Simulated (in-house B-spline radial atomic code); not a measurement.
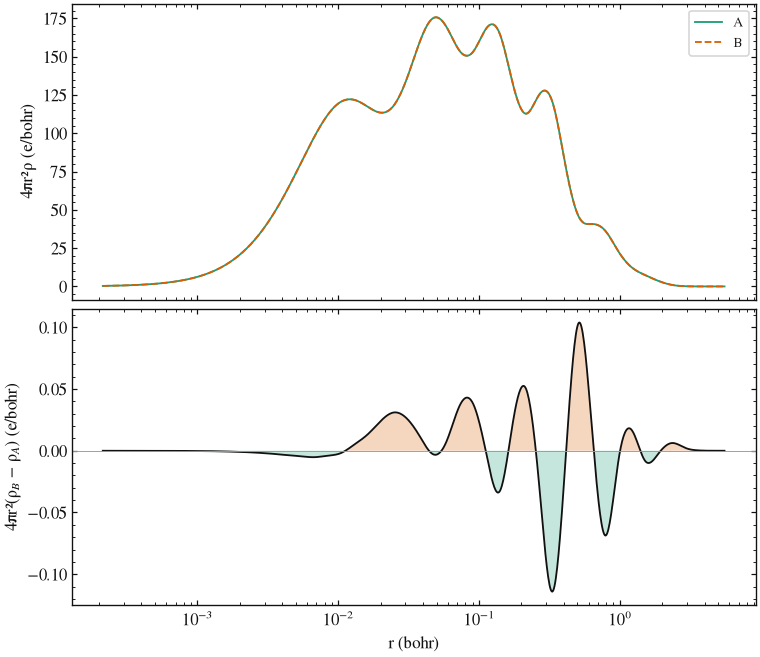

The plutonium ion Pu⁸⁺ in [Xe] 4f14 5d10 5f3 6s2 6p3 (high spin) was computed by two methods: CAM-B3LYP; HSE06. Both runs are non-relativistic, spin-polarised and spherical. Computed with an in-house B-spline radial code.

The plot shows both radial densities and the radial density of run B less that of run A; on the logarithmic r axis, areas aren't charges.

A is HSE06 and B is CAM-B3LYP.

Q: Where does the charge move between the methods?

Answer: B holds 0.030 electrons more than A where the difference is positive (most at r = 0.52 bohr) and as many fewer where it is negative (most at r = 0.33 bohr), out of 86 electrons.

Of two timed runs behind this, the shorter needed 2.8 s of wall time and the longer 3.8 s, on one thread (processor not recorded).
